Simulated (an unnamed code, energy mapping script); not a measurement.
## Spin model of EuO in the rock-salt structure from collinear orders

Wanted: the magnetic order of EuO in the rock-salt structure, its couplings and an estimate of its ordering temperature, by LDA+U (7.2 eV).

Method: LDA with U = 7.2 eV on Eu f, ortho-atomic projectors, rVV10 dispersion, k-point spacing 0.12 1/Å, starting moments of 1.0 μB; plane waves, U on orthogonalised atomic orbitals unless named otherwise, collinear spin, no spin–orbit coupling, in the unnamed code.

**1. Starting point**

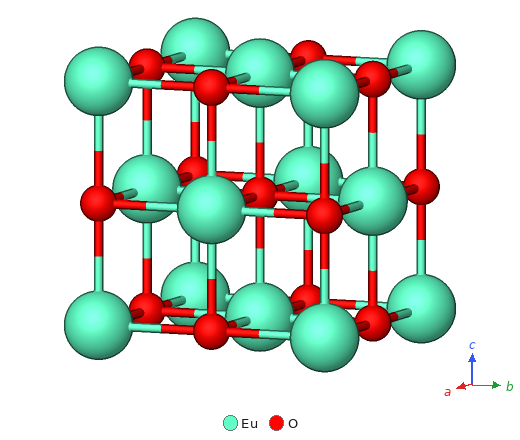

The starting structure, seen slightly off an axis (europium green, oxygen red). This picture shows the conventional cell, with its axes. Some periodic images of atoms are drawn too.

As a file:

```cif
data_structure
_symmetry_space_group_name_H-M 'P 1'
_symmetry_Int_Tables_number 1
_cell_length_a 3.6627
_cell_length_b 3.6627
_cell_length_c 3.6627
_cell_angle_alpha 60.000
_cell_angle_beta 60.000
_cell_angle_gamma 60.000
_cell_volume 34.74
loop_
_atom_site_label
_atom_site_type_symbol
_atom_site_fract_x
_atom_site_fract_y
_atom_site_fract_z
_atom_site_occupancy
Eu1 Eu 0.00000 0.00000 0.00000 1
O2 O 0.50000 0.50000 0.50000 1
```

This cell was built for the study (rocksalt prototype, lattice guessed from radii), not taken from an experiment; the compound need not form in this structure.

The cell was relaxed beforehand in the unnamed code under PBE with U = 6 eV on Eu f, ortho-atomic projectors, from parallel moments.

A Hubbard U penalises fractional filling of the shell. It raises the cost of virtual hops to the neighbours, so couplings that rest on such hops usually weaken. Settings are also changed on purpose: rVV10 dispersion, k-point spacing 0.12 1/Å, starting moments of 1.0 μB.

**2. A run to fix the orbital filling**

A corrected shell can settle in several orbital fillings. One parallel run, with an occupation width a fifth wider than the orders use, therefore is to supply the occupation matrices.

File input.yaml:

```yaml
crystal:
  lattice:
    - [0.0, 2.58989784, 2.58989784]
    - [2.58989784, 0.0, 2.58989784]
    - [2.58989784, 2.58989784, 0.0]
  atoms:
    - { symbol: Eu, position: [0.0, 0.0, 0.0], spin: 1.0 }
    - { symbol: O, position: [0.5, 0.5, 0.5] }
magnetization:
  spin_polarized: true
kpoints:
  mp_grid: { grid: [18, 18, 18] }
hamiltonian:
  xc: lda
  hubbard:
    sites: [{ species: Eu, l: f, u_eff: 7.2 }]
    projectors: ortho-atomic
  dispersion: rvv10
scf:
  occupations: { method: fermi_dirac, width: 0.06 }
output:
  eigenvalues: true
```

Run with:

```sh
$ dft run input.yaml --threads 4 --pin off --max-ram 8192MiB --backend cpu --events-out ev --progress --plain --runs-dir out
```

The program printed:

```text
Error: inconsistent input (hamiltonian.dispersion, hamiltonian.xc): `dispersion: rvv10` has no canonical (b, C) pairing for the chosen semilocal exchange/correlation — only rPW86-x + PBE96-c (the original rVV10) and r²SCAN are tabulated
```

Elapsed: 0.04 s, on 4 threads of Arm Neoverse N1, shared host; peak memory 0.028 GiB.

The program refused the input before any cycle.

The program's message: “Error: inconsistent input (hamiltonian.dispersion, hamiltonian.xc): `dispersion: rvv10` has no canonical (b, C) pairing for the chosen semilocal exchange/correlation — only rPW86-x + PBE96-c (the orig …”

No matrices came of it, so the orders below start without them.

**3. Parallel start in cell A (4 atoms)**

Each cell gets its own parallel run on the same mesh, so that most of the mesh error cancels in the differences.

input.yaml, the sections that differ from step 2:

```yaml
crystal:
  lattice:
    - [0.0, -2.58989784, -2.58989784]
    - [0.0, 2.58989784, -2.58989784]
    - [5.17979568, 0.0, 0.0]
  atoms:
    - { symbol: Eu, position: [0.5, 0.5, 0.5], spin: 1.0 }
    - { symbol: Eu, position: [0.0, 0.0, 0.0], spin: 1.0 }
    - { symbol: O, position: [0.5, 0.5, 0.0] }
    - { symbol: O, position: [0.0, 0.0, 0.5] }
kpoints:
  mp_grid: { grid: [15, 15, 11] }
scf:
  occupations: { method: fermi_dirac, width: 0.05 }
# magnetization, hamiltonian, output: as in step 2
```

The program printed:

```text
Error: inconsistent input (hamiltonian.dispersion, hamiltonian.xc): `dispersion: rvv10` has no canonical (b, C) pairing for the chosen semilocal exchange/correlation — only rPW86-x + PBE96-c (the original rVV10) and r²SCAN are tabulated
```

It took 0.04 s on 4 threads; peak memory 0.029 GiB.

The input was rejected at the start.

The program's message: “Error: inconsistent input (hamiltonian.dispersion, hamiltonian.xc): `dispersion: rvv10` has no canonical (b, C) pairing for the chosen semilocal exchange/correlation — only rPW86-x + PBE96-c (the orig …”

**4. Parallel start in cell B (4 atoms)**

A new cell needs its own zero of energy.

input.yaml, the sections that differ from step 3:

```yaml
crystal:
  lattice:
    - [0.0, -2.58989784, -2.58989784]
    - [-2.58989784, 0.0, -2.58989784]
    - [2.58989784, 2.58989784, -5.17979568]
  atoms:
    - { symbol: Eu, position: [0.5, 0.5, 0.5], spin: 1.0 }
    - { symbol: Eu, position: [0.0, 0.0, 0.0], spin: 1.0 }
    - { symbol: O, position: [0.75, 0.75, 0.75] }
    - { symbol: O, position: [0.25, 0.25, 0.25] }
kpoints:
  mp_grid: { grid: [17, 17, 17] }
# magnetization, hamiltonian, scf, output: as in step 3
```

The program printed:

```text
Error: inconsistent input (hamiltonian.dispersion, hamiltonian.xc): `dispersion: rvv10` has no canonical (b, C) pairing for the chosen semilocal exchange/correlation — only rPW86-x + PBE96-c (the original rVV10) and r²SCAN are tabulated
```

The job ended after 0.04 s (4 threads; peak memory 0.029 GiB).

The program refused the input before any cycle.

The program's message: “Error: inconsistent input (hamiltonian.dispersion, hamiltonian.xc): `dispersion: rvv10` has no canonical (b, C) pairing for the chosen semilocal exchange/correlation — only rPW86-x + PBE96-c (the orig …”

**5. Parallel start in cell C (6 atoms)**

The parallel order again, as the reference for this cell.

input.yaml, the sections that differ from step 4:

```yaml
crystal:
  lattice:
    - [0.0, 2.58989784, 2.58989784]
    - [0.0, 2.58989784, -2.58989784]
    - [-7.76969352, -2.58989784, 0.0]
  atoms:
    - { symbol: Eu, position: [0.0, 0.0, 0.0], spin: 1.0 }
    - { symbol: Eu, position: [0.333333333, 0.333333333, 0.666666667], spin: 1.0 }
    - { symbol: Eu, position: [0.666666667, 0.666666667, 0.333333333], spin: 1.0 }
    - { symbol: O, position: [0.833333333, 0.833333333, 0.666666667] }
    - { symbol: O, position: [0.166666667, 0.166666667, 0.333333333] }
    - { symbol: O, position: [0.5, 0.5, 0.0] }
kpoints:
  mp_grid: { grid: [15, 15, 15] }
# magnetization, hamiltonian, scf, output: as in step 4
```

The program printed:

```text
Error: inconsistent input (hamiltonian.dispersion, hamiltonian.xc): `dispersion: rvv10` has no canonical (b, C) pairing for the chosen semilocal exchange/correlation — only rPW86-x + PBE96-c (the original rVV10) and r²SCAN are tabulated
```

Run time: 0.04 s. Hardware: 4 threads; peak memory 0.029 GiB.

The program refused the input before any cycle.

The program's message: “Error: inconsistent input (hamiltonian.dispersion, hamiltonian.xc): `dispersion: rvv10` has no canonical (b, C) pairing for the chosen semilocal exchange/correlation — only rPW86-x + PBE96-c (the orig …”

**6. Parallel start in cell D (6 atoms)**

The parallel order again, as the reference for this cell.

input.yaml, the sections that differ from step 5:

```yaml
crystal:
  lattice:
    - [0.0, 2.58989784, 2.58989784]
    - [-2.58989784, 0.0, -2.58989784]
    - [-5.17979568, -5.17979568, 5.17979568]
  atoms:
    - { symbol: Eu, position: [0.0, 0.0, 0.0], spin: 1.0 }
    - { symbol: Eu, position: [0.333333333, 0.666666667, 0.666666667], spin: 1.0 }
    - { symbol: Eu, position: [0.666666667, 0.333333333, 0.333333333], spin: 1.0 }
    - { symbol: O, position: [0.666666667, 0.333333333, 0.833333333] }
    - { symbol: O, position: [0.0, 0.0, 0.5] }
    - { symbol: O, position: [0.333333333, 0.666666667, 0.166666667] }
kpoints:
  mp_grid: { grid: [17, 17, 6] }
# magnetization, hamiltonian, scf, output: as in step 5
```

The program printed:

```text
Error: inconsistent input (hamiltonian.dispersion, hamiltonian.xc): `dispersion: rvv10` has no canonical (b, C) pairing for the chosen semilocal exchange/correlation — only rPW86-x + PBE96-c (the original rVV10) and r²SCAN are tabulated
```

Wall time 0.04 s (4 threads); peak memory 0.029 GiB.

The program refused the input before any cycle.

The program's message: “Error: inconsistent input (hamiltonian.dispersion, hamiltonian.xc): `dispersion: rvv10` has no canonical (b, C) pairing for the chosen semilocal exchange/correlation — only rPW86-x + PBE96-c (the orig …”

**7. Order 5: parallel, cell E of 6 atoms**

A new cell needs its own zero of energy.

input.yaml, the sections that differ from step 6:

```yaml
crystal:
  lattice:
    - [0.0, -2.58989784, -2.58989784]
    - [-5.17979568, 0.0, 0.0]
    - [2.58989784, 5.17979568, -2.58989784]
  atoms:
    - { symbol: Eu, position: [0.666666667, 0.666666667, 0.333333333], spin: 1.0 }
    - { symbol: Eu, position: [0.333333333, 0.333333333, 0.666666667], spin: 1.0 }
    - { symbol: Eu, position: [0.0, 0.0, 0.0], spin: 1.0 }
    - { symbol: O, position: [0.666666667, 0.166666667, 0.333333333] }
    - { symbol: O, position: [0.333333333, 0.833333333, 0.666666667] }
    - { symbol: O, position: [0.0, 0.5, 0.0] }
kpoints:
  mp_grid: { grid: [16, 16, 16] }
# magnetization, hamiltonian, scf, output: as in step 6
```

The program printed:

```text
Error: inconsistent input (hamiltonian.dispersion, hamiltonian.xc): `dispersion: rvv10` has no canonical (b, C) pairing for the chosen semilocal exchange/correlation — only rPW86-x + PBE96-c (the original rVV10) and r²SCAN are tabulated
```

Elapsed: 0.04 s, on 4 threads; peak memory 0.029 GiB.

The program refused the input before any cycle.

The program's message: “Error: inconsistent input (hamiltonian.dispersion, hamiltonian.xc): `dispersion: rvv10` has no canonical (b, C) pairing for the chosen semilocal exchange/correlation — only rPW86-x + PBE96-c (the orig …”

**8. Mapping onto a Heisenberg model**

Each energy difference is a sum of couplings weighted by the pairs that the order reverses. A few near shells are fitted to the differences by least squares. Energies are those extrapolated to zero occupation width, not the free energies F.

No pair of orders in one cell converged with its signs kept, so no coupling can be fitted.

**9. Results**

```
couplings : not obtained
```

The program refused these inputs, so nothing was computed.

[Logs and program files are shortened in this print: banners, set-up blocks, solver, clock and traceback lines can be left out without a mark of their own.]

[Logs are printed without paths, hosts, clocks, repeated set-up lines and the standing remarks that a program may print on its own settings, such as how far it seeks lower states.]

[Hosts, paths, dates, database ids (printed as entryN), source tags and the programs' standing remarks are cut or masked in the printed files.]

[Where a cell is said to come from a database of computed structures, the database is the Materials Project.]
